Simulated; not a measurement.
Input

```
crystal:
  lattice:
    - [-3.4410962, 3.4410962, 4.88857254]
    - [3.4410962, -3.4410962, 4.88857254]
    - [3.4410962, 3.4410962, -4.88857254]
  atoms:
    - { symbol: Al, position: [0.75, 0.25, 0.5] }
    - { symbol: Al, position: [0.25, 0.75, 0.5] }
    - { symbol: Mo, position: [0.0, 0.0, 0.0] }
    - { symbol: Mo, position: [0.5, 0.5, 0.0] }
    - { symbol: As, position: [0.77095745, 0.27095745, 0.0419149] }
    - { symbol: As, position: [0.27095745, 0.22904255, 0.5] }
    - { symbol: As, position: [0.72904255, 0.77095745, 0.5] }
    - { symbol: As, position: [0.22904255, 0.72904255, 0.9580851] }
    - { symbol: As, position: [0.75, 0.75, 0.0] }
    - { symbol: As, position: [0.25, 0.25, 0.0] }
kpoints:
  mp_grid: { grid: [4, 4, 4] }
hamiltonian:
  xc: pbesol
scf:
  occupations: { method: fermi_dirac, width: 0.03 }
relax:
  f_tol: 0.01
  cell: {}
  max_steps: 120
output:
  write_density: true
  write_potential: true
  elf: true
  volumetric_format: npy
```

Command:

```sh
dft run input.yaml --threads 4 --pin off --max-ram 4608MiB --backend cpu --events-out ev --progress --plain --runs-dir out
```

Below, planes, directions and counts refer to the conventional cell (a = 6.47 Å, b = 6.47 Å, c = 9.69 Å, α = 90.00°, β = 90.00°, γ = 90.00°).

The fields are those of the run's last geometry, not of the input's.

Space group I4/mcm; a cell that goes back to a database of computed crystals (as listed there, or changed since), not necessarily the ambient phase; started from the SrTiO3-140 prototype, which need not be the ambient phase; computed without spin polarisation.

These are results of DFT, PBEsol, plane waves, PAW, not measurements.

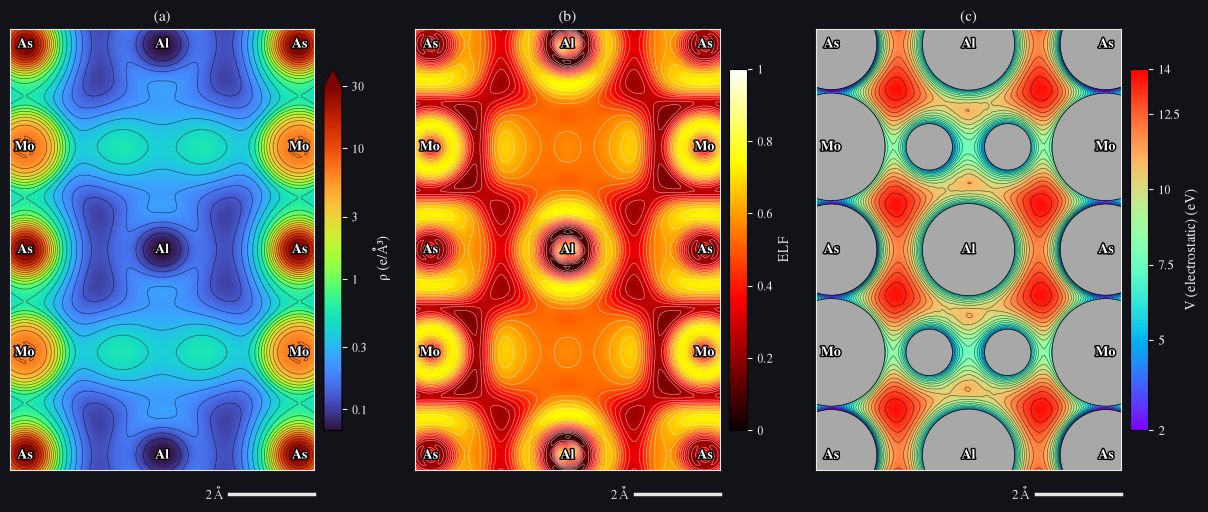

AlMoAs3. (a) valence electron density; (b) ELF; (c) electrostatic potential energy of an electron on the (100) plane of the conventional cell. Grey discs cover the atomic cores in the potential map.

In a PAW calculation such maps are meaningful between the atoms, not at the nuclei.

Interpret the plot.

Answer.
- Atoms in the plane: Al, Mo and As.
- Atoms just off the plane (As, 0.9 Å away) can leave unmarked features too.
- Mo–As (2.42 Å): ρ is about 0.58 e/Å³ halfway; the ELF is about 0.40 at the midpoint.
- Between the atoms the lowest density in this plane is 0.1 e/Å³.
- The features right at Mo lie inside the PAW spheres, where the map follows smoothed inner orbitals and isn't to be read closely.
- Outside the cores the potential energy rises away from the atoms and is highest about 1.8 Å from the nearest atoms; its zero is arbitrary.

The PBEsol relaxation behind this (10 atoms in its input) needed 49 s of wall time on 4 threads of Arm Neoverse V1, with a peak memory of 0.84 GiB. The host was shared, so the time is rough. The program was a development build.
